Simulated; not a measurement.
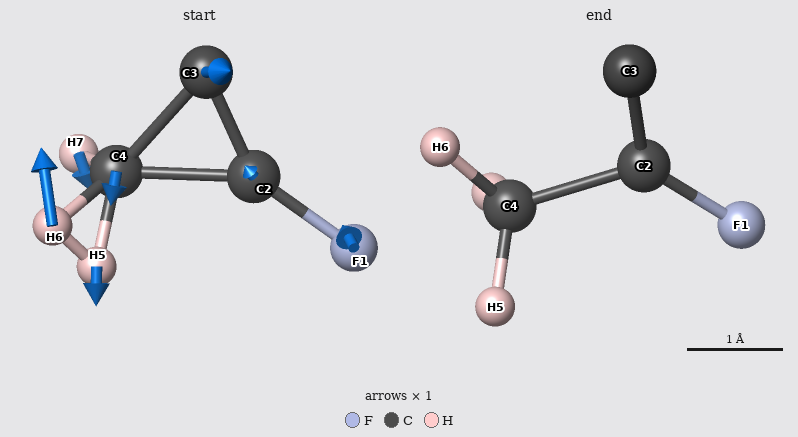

The structure of C₃H₃F before (left) and after (right) a relaxation, at one scale. The blue arrows give the displacements, at their true length.

The picture is a ball-and-stick view, seen face on.



All numbers below come from RKS PBE-D4/def2-SVP.

The input:
```yaml
crystal:
  periodic: [false, false, false]
  atoms:
    - {symbol: F, position_ang: [-1.489298, -1.287836, 0.762607]}
    - {symbol: C, position_ang: [-0.490984, -0.590910, 0.287323]}
    - {symbol: C, position_ang: [0.722646, -0.558791, -0.114513]}
    - {symbol: C, position_ang: [-0.098756, 0.752731, -0.130354]}
    - {symbol: H, position_ang: [-0.571794, 1.277293, 0.660007]}
    - {symbol: H, position_ang: [0.113934, 1.519908, 0.616324]}
    - {symbol: H, position_ang: [-0.440248, 1.152201, -1.086982]}
basis:
  gaussian: {orbitals: def2-SVP}
hamiltonian: {xc: pbe, dispersion: d4}
relax: {f_tol: 0.03, max_steps: 250}
```

Launched with:
```bash
dft run in.yaml --threads 2 --pin off --events-out ev --progress --plain --max-ram 4352MiB
```

Describe what moved and what it gained.

Answer. The largest move after the best rigid fit is that of H6, 0.84 Å. By element the largest moves are H 0.84 Å, C 0.59 Å, F 0.42 Å. Some distances before and after: H5–H6 0.729 → 1.796 Å, C3–C4 1.548 → 2.247 Å, C2–C3 1.279 → 1.332 Å, C4–H5 1.060 → 1.110 Å. Bonds break: C3–C4 (1.55 → 2.25 Å). Bond angles that change, for instance: H5–C4–H6 39.6° → 107.7°, C3–C2–C4 68.4° → 104.3°, F1–C2–C4 143.1° → 119.7°. After 11 geometry steps the energy has fallen by 354.0 kJ/mol. Largest force component: 8.4 eV/Å at the start, 0.023 eV/Å at the end. Cost: 13 s on 2 threads of Intel Xeon Platinum 8259CL @ 2.50GHz (shared host).
